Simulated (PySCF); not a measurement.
**Excited-state calculation, with input and output: C4H13AlN2**

- system: C4H13AlN2
- method: TDDFT PBE0/def2-SVPD, vertical, gas phase, core orbitals frozen in the response (PySCF 2.14.0)

The geometry comes from this level: GFN2-xTB.

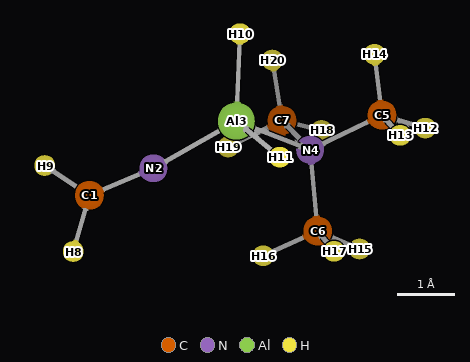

The structure (ball-and-stick view, seen at a tilt; atoms are numbered from 1 in the order of the input). Sticks mark near contacts. Bond lengths as drawn: Al–H 1.56 Å, Al–N 1.79 to 2.06 Å, C–H 1.09 to 1.10 Å and C–N 1.24 to 1.45 Å.

### The input
```
{"job": {"kind": "uv", "xc": "PBE0", "basis": "def2-SVPD", "nstates": 6, "ntriplets": 2}, "charge": 0, "multiplicity": 1}
C      2.928707     0.920948     1.130682
N      1.846087     0.316623     1.019820
Al     0.402672    -0.726559     1.201914
N     -0.655248    -0.152420    -0.466255
C     -1.886208    -0.923323    -0.467047
C     -0.949069     1.266036    -0.379340
C      0.127848    -0.451070    -1.650954
H      3.023109     1.884503     1.649302
H      3.866929     0.547918     0.697985
H      0.554061    -2.244880     0.863636
H     -0.648678    -0.329082     2.287897
H     -2.524809    -0.671541    -1.320824
H     -2.425654    -0.729430     0.459383
H     -1.639644    -1.983819    -0.498627
H     -1.574046     1.606008    -1.212600
H     -0.013210     1.821787    -0.375676
H     -1.460621     1.460836     0.562886
H     -0.424028    -0.232419    -2.571890
H      1.044151     0.136039    -1.626961
H      0.402503    -1.505475    -1.631820
```

The first line tells a small driver script what to run in PySCF; the rest is the geometry in Å.

Machine: 1 CPU thread, shared host.

Command:
```bash
OMP_NUM_THREADS=1 python <driver script> task.json out
```

### The program's output
```
coarse grid: 16152 points
cycle   1  E = -511.3364687937  dE =  4.978e-01  |g| = 5.262e-01  |ddm| = 6.927e+00
cycle   2  E = -511.2009041288  dE =  1.356e-01  |g| = 9.239e-01  |ddm| = 1.572e+00
cycle   3  E = -511.4050926359  dE = -2.042e-01  |g| = 1.080e-01  |ddm| = 9.597e-01
cycle   4  E = -511.4075953659  dE = -2.503e-03  |g| = 3.975e-02  |ddm| = 2.033e-01
cycle   5  E = -511.4079311789  dE = -3.358e-04  |g| = 1.023e-02  |ddm| = 5.143e-02
cycle   6  E = -511.4079527057  dE = -2.153e-05  |g| = 3.289e-03  |ddm| = 2.109e-02
cycle   7  E = -511.4079552896  dE = -2.584e-06  |g| = 7.696e-04  |ddm| = 6.449e-03
final grid: 148544 points
cycle   8  E = -511.4736857848  dE = -6.619e-05  |g| = 8.838e-03  |ddm| = 1.967e-01
cycle   9  E = -511.4736798378  dE =  5.947e-06  |g| = 1.013e-02  |ddm| = 3.380e-02
cycle  10  E = -511.4737053369  dE = -2.550e-05  |g| = 1.875e-03  |ddm| = 1.478e-02
cycle  11  E = -511.4737060977  dE = -7.607e-07  |g| = 3.676e-04  |ddm| = 2.094e-03
cycle  12  E = -511.4737061257  dE = -2.802e-08  |g| = 1.419e-04  |ddm| = 8.717e-04
cycle  13  E = -511.4737061299  dE = -4.161e-09  |g| = 4.294e-05  |ddm| = 2.173e-04
cycle  14  E = -511.4737061302  dE = -3.930e-10  |g| = 5.961e-06  |ddm| = 8.241e-05
```

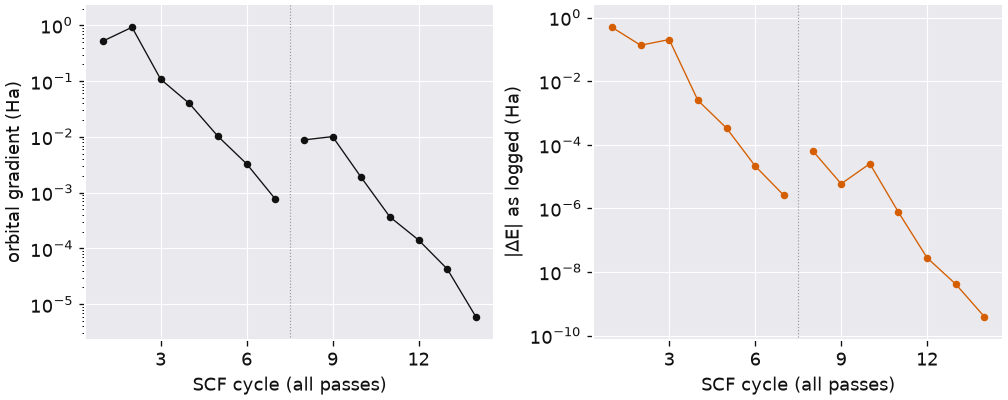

Convergence of the self-consistent field: orbital gradient and size of the energy change against the SCF cycle. The dotted line marks the change from a coarse to the final integration grid. The first 7 cycles use a coarse grid, the final grid takes over at cycle 8, and the field converges after 14 cycles in all.

```
converged SCF energy = -511.4737061302

Static polarisability (au): isotropic 95.158, principal 85.860 86.847 112.766

Singlet excitations
state   eV       nm        f      main configurations
  1   2.8959    428.1   0.00022   H->L 0.96
  2   4.8518    255.5   0.00242   H->L+1 0.91
  3   5.1547    240.5   0.00014   H->L+2 0.89
  4   5.6979    217.6   0.00008   H->L+3 0.83
  5   5.8498    211.9   0.01172   H-1->L 0.94
  6   5.9785    207.4   0.01867   H->L+4 0.97

Triplet excitations (Tamm-Dancoff, eV): 2.3667 4.8027
```

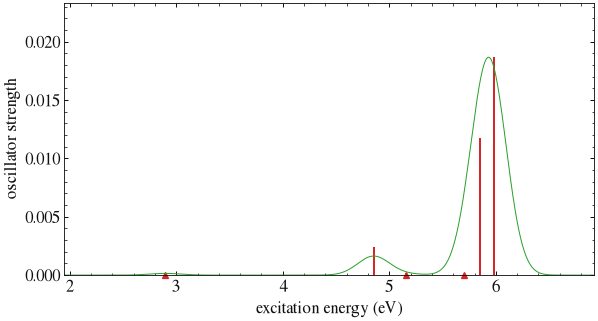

Computed excitations as sticks (degenerate states added up, dark ones marked on the axis), with a Gaussian envelope of 0.35 eV full width at half maximum, scaled to the tallest. Of the 6 states the lowest lies at 2.90 eV (f = 0.000); the strongest line is at 5.98 eV, or 207 nm (f = 0.019).

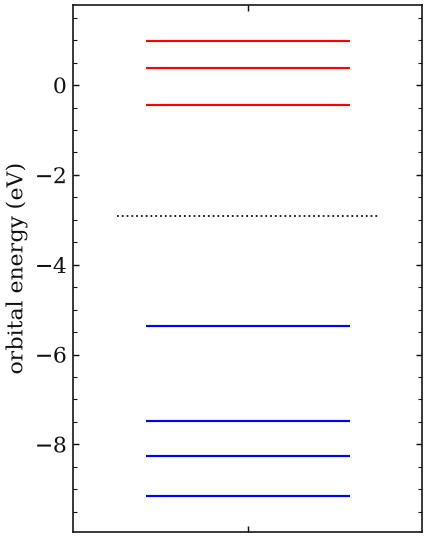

Orbital energies near the frontier; the dotted line parts filled from empty levels, and levels within 0.02 eV of each other stand side by side. Highest filled −5.37 eV, lowest empty −0.44 eV, 4.93 eV apart.

### Summary

| quantity | value |
| --- | --- |
| outcome | converged |
| total energy | −511.473706 hartree |
| HOMO | −5.37 eV |
| LUMO | −0.44 eV |
| dipole moment | 4.40 D |
| mean polarisability | 95.16 a.u. |
| lowest singlet excitation | 2.90 eV |
| wall time | 45 s |
| peak memory | 0.96 GiB |

Hardware used: one thread of Arm Neoverse V2. The machine was shared with other jobs.
